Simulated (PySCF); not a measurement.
**NMR shielding calculation, with input and output: C$_{4}$H$_{3}$FO**

The run: NMR shielding calculation of C$_{4}$H$_{3}$FO, SMILES Cc1c(F)c1=O. Method and program: GIAO PBE0/pcSseg-1 NMR shielding, non-relativistic, gas phase (PySCF 2.14.0).

The geometry comes from this level: GFN2-xTB. Figures and captions count atoms from 1; the log counts them from 0 in places.

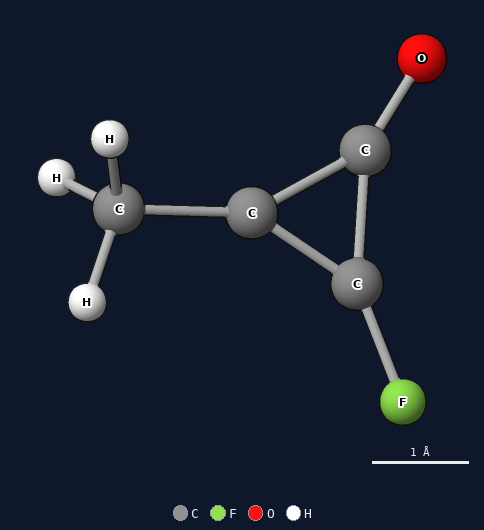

**Figure 1.** The structure as given in the input (ball-and-stick view, seen at a tilt). Bond lengths as drawn: C–C 1.35 to 1.47 Å, C–F 1.32 Å, C–H 1.09 Å and C–O 1.19 Å.

**Key numbers**

```json
{"quantity": "outcome", "value": "converged"}
{"quantity": "total energy", "value": "−328.816559 hartree"}
{"quantity": "HOMO", "value": "−7.34 eV"}
{"quantity": "LUMO", "value": "−0.48 eV"}
{"quantity": "dipole moment", "value": "4.18 D"}
{"quantity": "isotropic shielding, C", "value": "18.8 to 176.6 ppm"}
{"quantity": "isotropic shielding, F", "value": "248.4 ppm"}
{"quantity": "isotropic shielding, O", "value": "40.9 ppm"}
{"quantity": "isotropic shielding, H", "value": "29.3 to 29.6 ppm"}
{"quantity": "hardware", "value": "1 CPU thread, shared host"}
{"quantity": "wall time", "value": "17 s"}
{"quantity": "peak memory", "value": "0.52 GiB"}
```

**The input**
```
{"job": {"kind": "nmr", "xc": "PBE0", "basis": "pcSseg-1"}, "charge": 0, "multiplicity": 1}
C     -1.345318    -0.099042     0.052847
C      0.114397     0.038211    -0.006435
C      1.314999    -0.573894    -0.055753
F      1.895914    -1.762774    -0.078304
C      1.314809     0.850845    -0.055495
O      1.873995     1.900827    -0.077069
H     -1.785099     0.343280    -0.840987
H     -1.642148    -1.143496     0.124681
H     -1.727989     0.452037     0.911336
```

The first line tells a small driver script what to run in PySCF; the rest is the geometry in Å.

Launched with:
```bash
OMP_NUM_THREADS=1 python <driver script> task.json out
```

**Output**
```
coarse grid: 8376 points
cycle   1  E = -328.6179284002  dE =  1.245e+00  |g| = 8.633e-01  |ddm| = 2.949e+00
cycle   2  E = -328.0210757741  dE =  5.969e-01  |g| = 1.938e+00  |ddm| = 3.456e+00
cycle   3  E = -328.7597012298  dE = -7.386e-01  |g| = 1.536e-01  |ddm| = 2.613e+00
cycle   4  E = -328.7630085931  dE = -3.307e-03  |g| = 8.859e-02  |ddm| = 1.960e-01
cycle   5  E = -328.7641238370  dE = -1.115e-03  |g| = 2.145e-02  |ddm| = 7.422e-02
cycle   6  E = -328.7642088035  dE = -8.497e-05  |g| = 4.600e-03  |ddm| = 2.022e-02
cycle   7  E = -328.7642129263  dE = -4.123e-06  |g| = 1.654e-03  |ddm| = 6.833e-03
final grid: 83760 points
cycle   8  E = -328.8165300231  dE = -2.503e-06  |g| = 1.231e-02  |ddm| = 2.205e-02
cycle   9  E = -328.8164482407  dE =  8.178e-05  |g| = 2.415e-02  |ddm| = 3.339e-02
cycle  10  E = -328.8165587602  dE = -1.105e-04  |g| = 1.634e-03  |ddm| = 2.393e-02
cycle  11  E = -328.8165593412  dE = -5.810e-07  |g| = 2.205e-04  |ddm| = 1.507e-03
cycle  12  E = -328.8165593469  dE = -5.704e-09  |g| = 1.465e-04  |ddm| = 3.788e-04
cycle  13  E = -328.8165593514  dE = -4.507e-09  |g| = 2.843e-05  |ddm| = 1.836e-04
cycle  14  E = -328.8165593516  dE = -1.760e-10  |g| = 5.535e-06  |ddm| = 2.673e-05
```

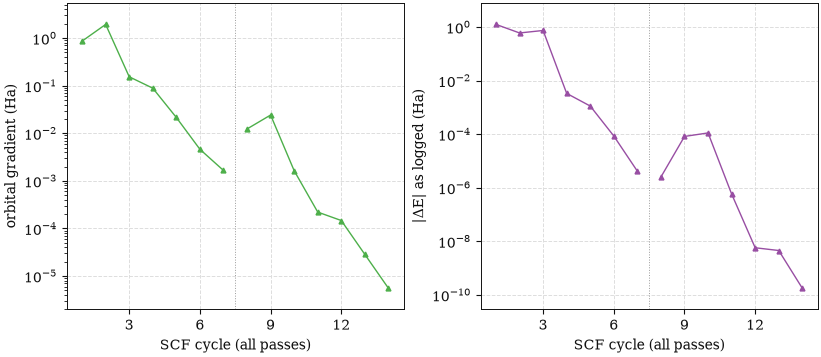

**Figure 2.** Convergence of the self-consistent field: orbital gradient and size of the energy change against the SCF cycle. The dotted line marks the change from a coarse to the final integration grid. The first 7 cycles use a coarse grid, the final grid takes over at cycle 8, and the field converges after 14 cycles in all.

```
converged SCF energy = -328.8165593516

GIAO shielding tensors (ppm)
atom      isotropic    diamagn.    paramagn.     s11        s22        s33       span
  0 C      176.617     247.163     -70.546    157.040    183.354    189.458     32.418
  1 C       39.013     258.965    -219.953   -108.803     78.362    147.479    256.283
  2 C       18.790     250.802    -232.012    -51.968     13.081     95.258    147.226
  3 F      248.364     471.744    -223.381     24.197    257.476    463.419    439.222
  4 C       42.909     250.264    -207.355    -86.486    100.942    114.269    200.755
  5 O       40.926     397.684    -356.757   -148.859   -116.730    388.368    537.227
  6 H       29.629      27.979       1.651     25.598     27.446     35.844     10.246
  7 H       29.259      28.177       1.081     24.816     28.297     34.663      9.848
  8 H       29.557      28.021       1.536     25.498     27.553     35.620     10.122
```

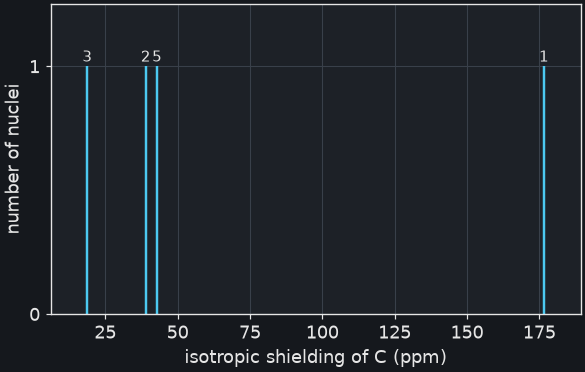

**Figure 3.** Isotropic shieldings of the carbon nuclei in this fixed geometry, labelled by atom number; shielding grows to the right, so chemical shift grows to the left. The least shielded is C3 (18.8 ppm), the most shielded C1 (176.6 ppm).

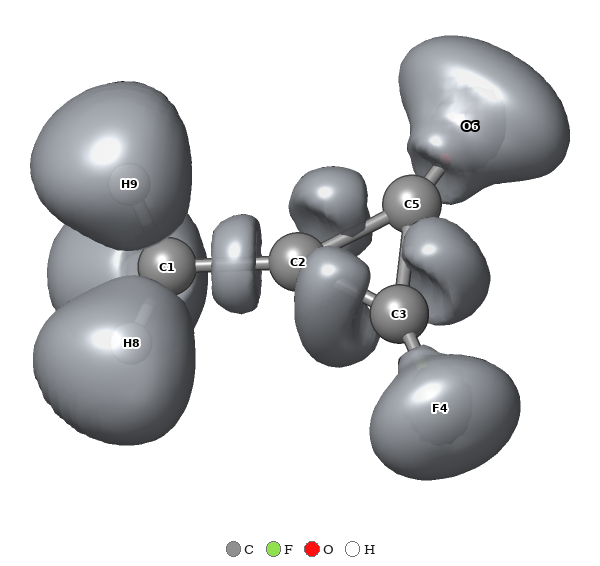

**Figure 4.** Isosurface of the ELF at 0.75 (grey), seen at a tilt. Only the valence region is drawn (cores and ρ < 0.01 e/Å³ removed). Values along some short contacts: C–O (1.19 Å): the ELF peaks at about 0.85 between the atoms; a multiple bond by its length, whose ELF region spreads away from the axis. C–F (1.32 Å): the ELF peaks at about 0.85 between the atoms (a polar covalent bond).

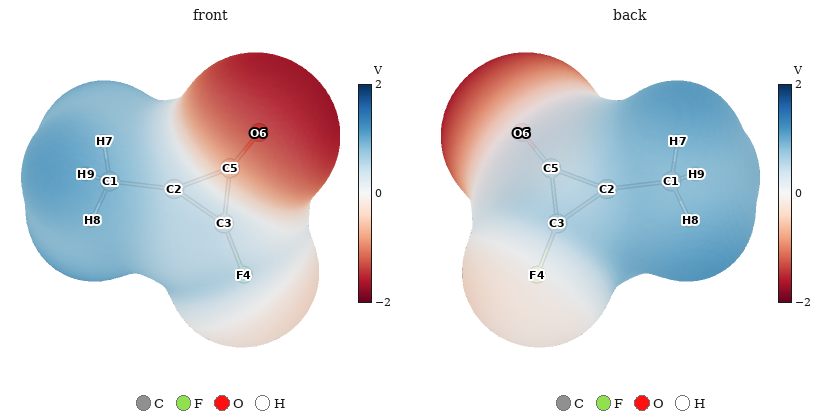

**Figure 5.** The electrostatic potential painted on the density surface at 0.001 e/bohr³, seen at a tilt and from behind; the colour scale runs from red (negative) to blue (positive). A positive charge is drawn to the negative regions and a negative charge to the positive ones. Its dipole moment is 4.18 D.

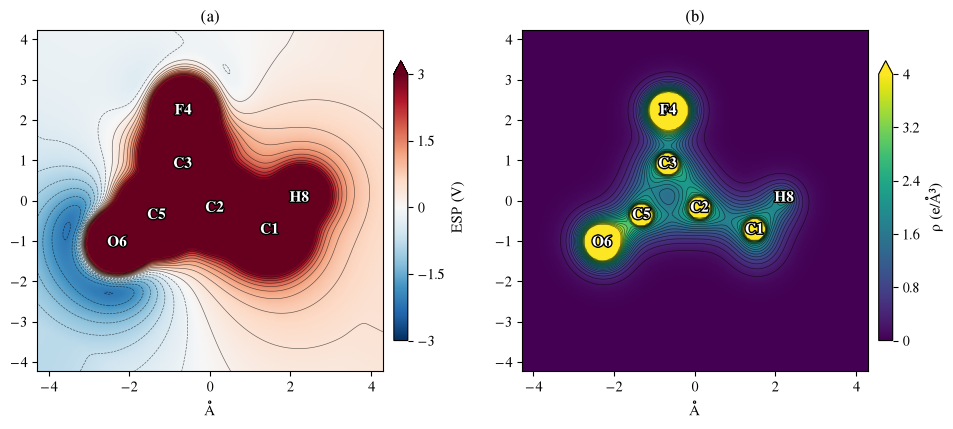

**Figure 6.** (a) electrostatic potential; (b) total electron density on the plane of atoms C1, C2 and C3. The plane passes through C, F, O and H nuclei. C–O (1.19 Å): ρ is about 3.4 e/Å³ halfway. C–C (1.35 Å): ρ at the midpoint is about 2.1 e/Å³.

Hardware: one thread of Arm Neoverse N1. The machine was shared with other jobs.
